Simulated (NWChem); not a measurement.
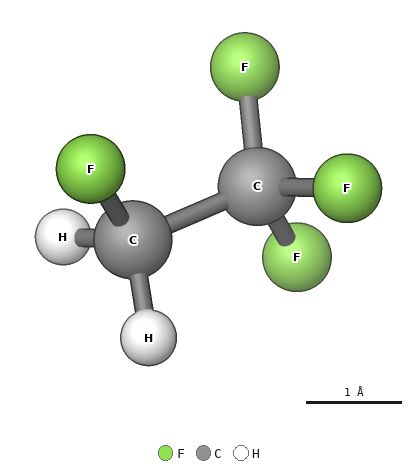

The structure as given in the input (ball-and-stick view, seen at a tilt). Bond lengths as drawn: C–C 1.51 Å, C–F 1.33 to 1.36 Å and C–H 1.09 Å.

## NMR shielding calculation of C2H2F4

- system: C2H2F4, SMILES FCC(F)(F)F
- method: BP86/LANL2DZ, RKS (NWChem 7.3.0)

The geometry comes from this level: PBE0-D4/def2-TZVP.

## The input
```
start work
title "C2H2F4 BP86"
memory total 2200 mb

geometry noautosym nocenter noautoz
F       -0.224600      -1.506500       0.915200
C       -0.211200      -0.737800      -0.211700
C        0.211200       0.674300       0.135500
F        1.434400       0.711300       0.662400
F        0.217100       1.411800      -0.982100
F       -0.624600       1.243600       1.002900
H        0.502000      -1.148600      -0.930100
H       -1.212300      -0.705100      -0.647900
end

basis spherical bse
* library LANL2DZ
end

dft
xc becke88 perdew86
grid fine
convergence energy 1e-08
maxiter 100
mulliken
print low
end

property
shielding
end

task dft property
```

Machine: 1 thread of Intel Xeon (Sapphire Rapids), 64 GiB of memory available, shared host.

Run as:
```bash
nwchem work.nw > work.out
```

## The program's output
```
Northwest Computational Chemistry Package (NWChem) 7.3.0
             --------------------------------------------------------

           Job information
           ---------------

    nwchem branch   = 7.3.0
    use scalapack   = T
    input           = work.nw
    prefix          = work.
    data base       = ./work.db
    status          = startup
    nproc           =        1

           Memory information
           ------------------

    heap     =     72089598 doubles =      550.0 Mbytes
    stack    =     72089595 doubles =      550.0 Mbytes
    global   =    144179200 doubles =     1100.0 Mbytes (distinct from heap & stack)
    total    =    288358393 doubles =     2200.0 Mbytes
    verify   = yes
    hardfail = no

           Directory information
           ---------------------

  0 permanent = .
  0 scratch   = .

                                NWChem Input Module
                                -------------------

                                    C2H2F4 BP86
                                    -----------

 Scaling coordinates for geometry "geometry" by  1.889725989
 (inverse scale =  0.529177249)

                             Geometry "geometry" -> ""
                             -------------------------

 Output coordinates in angstroms (scale by  1.889725989 to convert to a.u.)

  No.       Tag          Charge          X              Y              Z
 ---- ---------------- ---------- -------------- -------------- --------------
    1 F                    9.0000    -0.22460000    -1.50650000     0.91520000
    2 C                    6.0000    -0.21120000    -0.73780000    -0.21170000
    3 C                    6.0000     0.21120000     0.67430000     0.13550000
    4 F                    9.0000     1.43440000     0.71130000     0.66240000
    5 F                    9.0000     0.21710000     1.41180000    -0.98210000
    6 F                    9.0000    -0.62460000     1.24360000     1.00290000
    7 H                    1.0000     0.50200000    -1.14860000    -0.93010000
    8 H                    1.0000    -1.21230000    -0.70510000    -0.64790000

      Atomic Mass
      -----------

      F                 18.998400
      C                 12.000000
      H                  1.007825

 Effective nuclear repulsion energy (a.u.)     273.0399807641

            Nuclear Dipole moment (a.u.)
            ----------------------------
        X                 Y               Z
 ---------------- ---------------- ----------------
    12.3028720761    27.4144438889    23.3388718494

            XYZ format geometry
            -------------------
     8
 geometry
 F                    -0.22460000    -1.50650000     0.91520000
 C                    -0.21120000    -0.73780000    -0.21170000
 C                     0.21120000     0.67430000     0.13550000
 F                     1.43440000     0.71130000     0.66240000
 F                     0.21710000     1.41180000    -0.98210000
 F                    -0.62460000     1.24360000     1.00290000
 H                     0.50200000    -1.14860000    -0.93010000
 H                    -1.21230000    -0.70510000    -0.64790000

 ==============================================================================
                                internuclear distances
 ------------------------------------------------------------------------------
       center one      |      center two      | atomic units |  angstroms
 ------------------------------------------------------------------------------
    2 C                |   1 F                |     2.57792  |     1.36418
    3 C                |   2 C                |     2.86154  |     1.51426
    4 F                |   3 C                |     2.51781  |     1.33237
    5 F                |   3 C                |     2.53038  |     1.33902
    6 F                |   3 C                |     2.51770  |     1.33231
    7 H                |   2 C                |     2.06449  |     1.09248
    8 H                |   2 C                |     2.06451  |     1.09249
 ------------------------------------------------------------------------------
                         number of included internuclear distances:          7
 ==============================================================================

 ==============================================================================
                                 internuclear angles
 ------------------------------------------------------------------------------
        center 1       |       center 2       |       center 3       |  degrees
 ------------------------------------------------------------------------------
    1 F                |   2 C                |   3 C                |   109.80
    1 F                |   2 C                |   7 H                |   109.74
    1 F                |   2 C                |   8 H                |   109.74
    3 C                |   2 C                |   7 H                |   108.62
    3 C                |   2 C                |   8 H                |   108.62
    7 H                |   2 C                |   8 H                |   110.30
    2 C                |   3 C                |   4 F                |   111.88
    2 C                |   3 C                |   5 F                |   108.87
    2 C                |   3 C                |   6 F                |   111.89
    4 F                |   3 C                |   5 F                |   108.10
    4 F                |   3 C                |   6 F                |   107.85
    5 F                |   3 C                |   6 F                |   108.11
 ------------------------------------------------------------------------------
                            number of included internuclear angles:         12
 ==============================================================================

 Summary of "ao basis" -> "" (spherical)
 ------------------------------------------------------------------------------
       Tag                 Description            Shells   Functions and Types
 ---------------- ------------------------------  ------  ---------------------
 *                          LANL2DZ                   on all atoms

  perdew86 is a nonlocal functional; adding perdew81 local functional.
                              NWChem Property Module
                              ----------------------

                                    C2H2F4 BP86

  itol2e modified to match energy
  convergence criterion.

                                 NWChem DFT Module
                                 -----------------

                                    C2H2F4 BP86

                      Basis "ao basis" -> "ao basis" (spherical)
                      -----
  [basis functions not shown]

 Summary of "ao basis" -> "ao basis" (spherical)
 ------------------------------------------------------------------------------
       Tag                 Description            Shells   Functions and Types
 ---------------- ------------------------------  ------  ---------------------
 F                          LANL2DZ                  5        9   3s2p
 C                          LANL2DZ                  5        9   3s2p
 H                          LANL2DZ                  2        2   2s

  Caching 1-el integrals
   Time after variat. SCF:      0.2

     ---------------------------------------------
      Total Density - Mulliken Population Analysis
     ---------------------------------------------

    Atom       Charge   Shell Charges
 -----------   ------   -------------------------------------------------------
    1 F    9     9.44   2.00  1.01  0.90  4.11  1.41
    2 C    6     6.00   2.00  0.75  0.60  2.25  0.39
    3 C    6     4.62   2.00  0.69  0.26  1.55  0.12
    4 F    9     9.44   2.00  1.02  0.89  4.12  1.41
    5 F    9     9.44   2.00  1.02  0.89  4.11  1.42
    6 F    9     9.44   2.00  1.02  0.89  4.12  1.41
    7 H    1     0.81   0.48  0.33
    8 H    1     0.81   0.48  0.33
   Time prior to 1st pass:      0.2

           Memory utilization after 1st SCF pass:
           Heap Space remaining (MW):       37.10            37100718
          Stack Space remaining (MW):       72.09            72089068

   convergence    iter        energy       DeltaE   RMS-Dens  Diis-err    time
 ---------------- ----- ----------------- --------- --------- ---------  ------
 d= 0,ls=0.0,diis     1   -476.5192771050 -7.50D+02  4.98D-02  1.98D+00     1.1
 d= 0,ls=0.0,diis     2   -475.9805000023  5.39D-01  2.97D-02  7.98D+00     1.8
 d= 0,ls=0.0,diis     3   -476.7724782105 -7.92D-01  4.30D-03  4.39D-02     2.5
 d= 0,ls=0.0,diis     4   -476.7736469883 -1.17D-03  2.32D-03  3.24D-02     3.2
 d= 0,ls=0.0,diis     5   -476.7764408352 -2.79D-03  5.70D-04  3.18D-03     4.0
  Resetting Diis
 d= 0,ls=0.0,diis     6   -476.7767238674 -2.83D-04  9.44D-05  3.13D-05     4.8
 d= 0,ls=0.0,diis     7   -476.7767263068 -2.44D-06  9.27D-05  1.27D-05     5.5
 d= 0,ls=0.0,diis     8   -476.7767232374  3.07D-06  6.16D-05  4.80D-05     6.3
 d= 0,ls=0.0,diis     9   -476.7767274106 -4.17D-06  3.49D-06  9.93D-08     7.1
 d= 0,ls=0.0,diis    10   -476.7767274195 -8.89D-09  1.12D-06  5.17D-09     7.8

         Total DFT energy =     -476.776727419481
      One electron energy =    -1202.485327643711
           Coulomb energy =      506.139802854153
    Exchange-Corr. energy =      -53.471183393983
 Nuclear repulsion energy =      273.039980764060

 Numeric. integr. density =       50.000000065494

     Total iterative time =      7.6s

     ---------------------------------------------
      Total Density - Mulliken Population Analysis
     ---------------------------------------------

    Atom       Charge   Shell Charges
 -----------   ------   -------------------------------------------------------
    1 F    9     9.19   2.00  1.01  0.93  3.94  1.31
    2 C    6     6.24   2.00  0.75  0.57  2.62  0.30
    3 C    6     5.61   2.00  0.82  0.16  2.39  0.24
    4 F    9     9.13   2.00  1.02  0.90  3.95  1.27
    5 F    9     9.14   2.00  1.02  0.90  3.95  1.28
    6 F    9     9.13   2.00  1.02  0.90  3.95  1.27
    7 H    1     0.77   0.52  0.26
    8 H    1     0.77   0.52  0.26

     -------------------------------------------
      Total Density - Lowdin Population Analysis
     -------------------------------------------

    Atom       Charge   Shell Charges
 -----------   ------   -------------------------------------------------------
    1 F    9     9.18   1.99  0.97  0.81  3.75  1.66
    2 C    6     6.04   1.99  0.60  0.40  2.35  0.70
    3 C    6     5.70   1.98  0.58  0.32  2.11  0.71
    4 F    9     9.12   1.99  0.98  0.80  3.76  1.59
    5 F    9     9.13   1.99  0.98  0.80  3.76  1.60
    6 F    9     9.12   1.99  0.98  0.80  3.76  1.59
    7 H    1     0.86   0.51  0.35
    8 H    1     0.86   0.51  0.35

          -----------------------------------------
          Chemical Shielding Tensors (GIAO, in ppm)
          -----------------------------------------

                                NWChem CPHF Module
                                ------------------

  scftype          =     RHF
  nclosed          =       25
  nopen            =        0
  variables        =      825
  # of vectors     =        3
  tolerance        = 0.10D-03
  level shift      = 0.00D+00
  max iterations   =       50
  max subspace     =       30

 SCF residual:    3.0786189385772980E-005

Iterative solution of linear equations
  No. of variables      825
  No. of equations        3
  Maximum subspace       30
        Iterations       50
       Convergence  1.0D-04
        Start time     16.2

   iter   nsub   residual    time
   ----  ------  --------  ---------
     1      3    6.32D-06      17.8

 Wrote CPHF data to ./work.shieldcphf

 Calc. par tensor-> nonrel
      Atom:    1  F
        Diamagnetic
    457.5066      1.6182      0.0711
      1.6182    473.5534    -16.0695
      0.0711    -16.0695    482.7702

        Paramagnetic
    -49.3166     13.3579     11.0387
     13.3579    -29.9752     42.5804
     11.0387     42.5804    -54.4882

        Total Shielding Tensor
    408.1900     14.9761     11.1098
     14.9761    443.5782     26.5109
     11.1098     26.5109    428.2820

           isotropic =     426.6834
          anisotropy =      63.8039

          Principal Components and Axis System
                 1           2           3
              469.2193    408.3405    402.4903

      1         0.2922     -0.0194      0.9562
      2         0.7646     -0.5958     -0.2457
      3         0.5745      0.8029     -0.1593

      Atom:    2  C
        Diamagnetic
    247.8767      2.9848      0.3999
      2.9848    260.7450     -3.4095
      0.3999     -3.4095    254.8251

        Paramagnetic
   -160.6660      0.0415     -2.2606
      0.0415   -142.0710    -28.3994
     -2.2606    -28.3994   -129.4320

        Total Shielding Tensor
     87.2107      3.0263     -1.8607
      3.0263    118.6740    -31.8089
     -1.8607    -31.8089    125.3932

           isotropic =     110.4260
          anisotropy =      65.6502

          Principal Components and Axis System
                 1           2           3
              154.1928     90.3516     86.7336

      1        -0.0508      0.2894      0.9559
      2        -0.6687      0.7011     -0.2478
      3         0.7418      0.6517     -0.1579

      Atom:    3  C
        Diamagnetic
    252.9320      1.3376      0.1268
      1.3376    257.8296     -0.1465
      0.1268     -0.1465    253.5690

        Paramagnetic
   -190.2111     -7.2078     -2.6250
     -7.2078   -214.3608     -2.2190
     -2.6250     -2.2190   -200.3469

        Total Shielding Tensor
     62.7209     -5.8702     -2.4982
     -5.8702     43.4688     -2.3655
     -2.4982     -2.3655     53.2221

           isotropic =      53.1373
          anisotropy =      17.2717

          Principal Components and Axis System
                 1           2           3
               64.6517     53.6669     41.0932

      1         0.9560      0.0876      0.2800
      2        -0.2473     -0.2727      0.9298
      3        -0.1578      0.9581      0.2390

      Atom:    4  F
        Diamagnetic
    488.8122      1.4177     11.2376
      1.4177    463.3393      0.2333
     11.2376      0.2333    467.2499

        Paramagnetic
   -165.0568     15.6523      5.1025
     15.6523   -297.5679     10.5411
      5.1025     10.5411   -212.6567

        Total Shielding Tensor
    323.7554     17.0700     16.3402
     17.0700    165.7714     10.7744
     16.3402     10.7744    254.5932

           isotropic =     248.0400
          anisotropy =     122.3939

          Principal Components and Axis System
                 1           2           3
              329.6359    251.4348    163.0493

      1         0.9670     -0.2365     -0.0951
      2         0.1157      0.0747      0.9905
      3         0.2272      0.9688     -0.0996

      Atom:    5  F
        Diamagnetic
    463.2641      0.3073     -0.2501
      0.3073    473.5236    -14.2431
     -0.2501    -14.2431    483.9885

        Paramagnetic
   -218.1928    -17.7127    -17.3769
    -17.7127   -238.3064    -64.1550
    -17.3769    -64.1550   -215.7166

        Total Shielding Tensor
    245.0713    -17.4055    -17.6270
    -17.4055    235.2172    -78.3981
    -17.6270    -78.3981    268.2719

           isotropic =     249.5201
          anisotropy =     123.6525

          Principal Components and Axis System
                 1           2           3
              331.9551    252.4759    164.1294

      1        -0.0328      0.9561      0.2912
      2        -0.6257     -0.2468      0.7400
      3         0.7794     -0.1579      0.6063

      Atom:    6  F
        Diamagnetic
    474.4865     -8.3854    -12.6697
     -8.3854    469.3647      8.6489
    -12.6697      8.6489    475.5505

        Paramagnetic
   -210.7710    -58.2421     -4.5333
    -58.2421   -256.2372     27.1728
     -4.5333     27.1728   -208.1494

        Total Shielding Tensor
    263.7154    -66.6275    -17.2030
    -66.6275    213.1274     35.8217
    -17.2030     35.8217    267.4011

           isotropic =     248.0813
          anisotropy =     122.2717

          Principal Components and Axis System
                 1           2           3
              329.5958    251.5353    163.1129

      1         0.6772      0.5236      0.5169
      2        -0.5408     -0.1220      0.8322
      3        -0.4988      0.8432     -0.2006

      Atom:    7  H
        Diamagnetic
     27.4022     -3.3850     -7.3165
     -3.3850     28.8196      5.1437
     -7.3165      5.1437     31.9873

        Paramagnetic
     -1.2536      2.7987      4.6090
      2.7987      0.3881     -4.1874
      4.6090     -4.1874     -1.4388

        Total Shielding Tensor
     26.1487     -0.5864     -2.7075
     -0.5864     29.2077      0.9563
     -2.7075      0.9563     30.5485

           isotropic =      28.6349
          anisotropy =       5.4178

          Principal Components and Axis System
                 1           2           3
               32.2468     28.8014     24.8566

      1        -0.4084      0.1227      0.9045
      2         0.3448      0.9383      0.0284
      3         0.8452     -0.3234      0.4255

      Atom:    8  H
        Diamagnetic
     35.8962      1.8405      7.8470
      1.8405     25.5482     -0.0019
      7.8470     -0.0019     26.7650

        Paramagnetic
     -6.5834     -0.7203     -4.5289
     -0.7203      2.5655     -1.0176
     -4.5289     -1.0176      1.7140

        Total Shielding Tensor
     29.3129      1.1202      3.3182
      1.1202     28.1137     -1.0195
      3.3182     -1.0195     28.4790

           isotropic =      28.6352
          anisotropy =       5.4184

          Principal Components and Axis System
                 1           2           3
               32.2474     28.8029     24.8552

      1         0.7556      0.2450     -0.6075
      2         0.0436      0.9066      0.4198
      3         0.6536     -0.3437      0.6743

 Task  times  cpu:       18.1s     wall:       18.1s
 Total times  cpu:       18.1s     wall:       18.1s
```

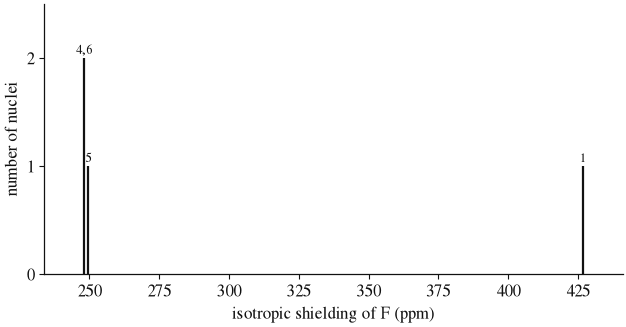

Isotropic shieldings of the fluorine nuclei in this fixed geometry, labelled by atom number; shielding grows to the right, so chemical shift grows to the left. The least shielded is F4 (248.0 ppm), the most shielded F1 (426.7 ppm).

## Summary

```json
{"quantity": "outcome", "value": "converged"}
{"quantity": "total energy", "value": "−476.776727 hartree"}
{"quantity": "isotropic shielding, F", "value": "248.0 to 426.7 ppm"}
{"quantity": "isotropic shielding, C", "value": "53.1 to 110.4 ppm"}
{"quantity": "isotropic shielding, H", "value": "28.6 ppm"}
{"quantity": "wall time", "value": "19 s"}
{"quantity": "peak memory", "value": "0.12 GiB"}
```
